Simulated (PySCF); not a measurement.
CH₇NO₂Si₂ (SMILES O=CO[SiH2]N[SiH3])

Input

```
{"job": {"kind": "nmr", "xc": "PBE0", "basis": "pcSseg-1"}, "charge": 0, "multiplicity": 1}
O      3.361783    -0.664867    -0.223475
C      2.933535     0.249964     0.414073
O      1.674497     0.549115     0.568624
Si     0.470950    -0.370535    -0.146988
N     -0.911611     0.418668     0.486727
Si    -2.565624    -0.022955     0.213302
H      3.580515     0.962299     0.959444
H      0.604467    -0.244294    -1.594544
H      0.564858    -1.744819     0.325117
H     -0.744129     1.273784     0.990573
H     -2.880581     0.090929    -1.212057
H     -2.742032    -1.409138     0.641472
H     -3.351016     0.912335     1.016901
```

Run with:

```sh
OMP_NUM_THREADS=1 python probes_run.py task.json out
```

Geometry: GFN2-xTB.

These are results of PBE0/pcSseg-1, SCF density, gas phase, non-relativistic in PySCF 2.14.0, not measurements.

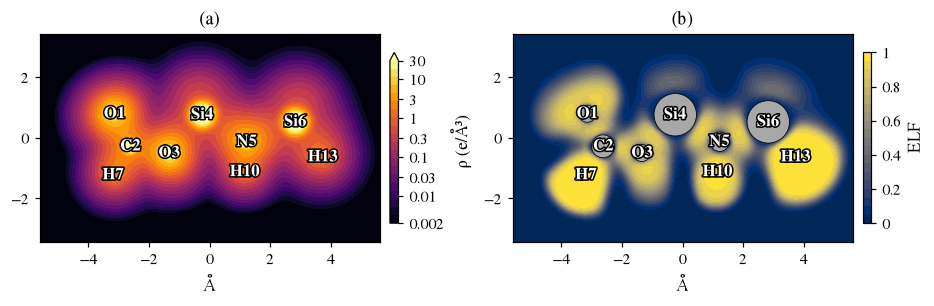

Figure 1. (a) total electron density; (b) ELF on the plane of atoms O3, Si4 and N5. Grey discs cover the atomic cores in the ELF map.

Question: What does the map show?

Answer: The plane passes through O, C, Si, N and H nuclei.
C–O (1.19 Å): ρ at the midpoint is about 3.4 e/Å³; the ELF peaks at about 0.85 between the atoms (a short, multiple covalent bond).
Si–O (1.68 Å): ρ at the midpoint is about 1.1 e/Å³; the ELF peaks at about 0.90 between the atoms (a polar covalent bond).
Si–N (1.71 Å): ρ at the midpoint is about 1.1 e/Å³; the ELF peaks at about 0.90 between the atoms; a polar covalent bond.
N–H (1.01 Å): ρ at the midpoint is about 2.8 e/Å³; the ELF climbs to about 1 towards the hydrogen, as it does in any bond to H: a covalent bond by its length.
C–O (1.30 Å): ρ is about 2.6 e/Å³ halfway; the ELF peaks at about 0.90 between the atoms (a polar covalent bond).
The ELF also peaks beside O3 and O1, away from the bonds: lone-pair regions.

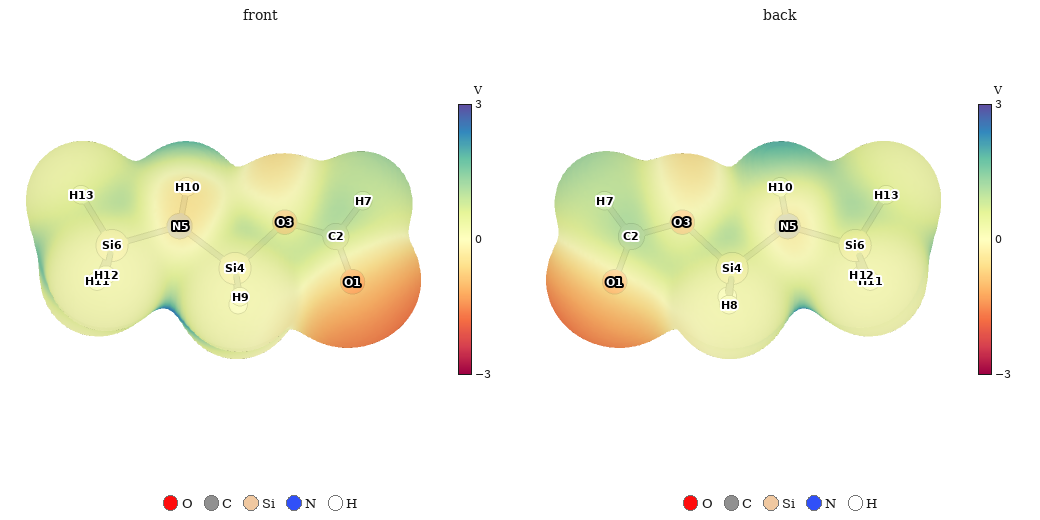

Figure 2. The molecular electrostatic potential painted on the density surface at 0.002 e/bohr³, seen from the front and from behind; the colour scale runs from red (negative) to blue (positive).

Question: Where is the surface potential most negative and most positive?

Answer: The most negative region (about −1.6 V) lies over O1, the most positive (about +2.3 V) over Si4 and Si6. O1 is a likely acceptor of a hydrogen bond.

Question: How polar is the molecule by this calculation?

Answer: Its dipole moment is 2.62 D.

The PBE0/pcSseg-1 NMR shielding run behind this (13 atoms in its input) needed 35 s (wall time) on one thread of Arm Neoverse N1, with a peak memory of 0.71 GiB. The host was shared, so the time is rough.
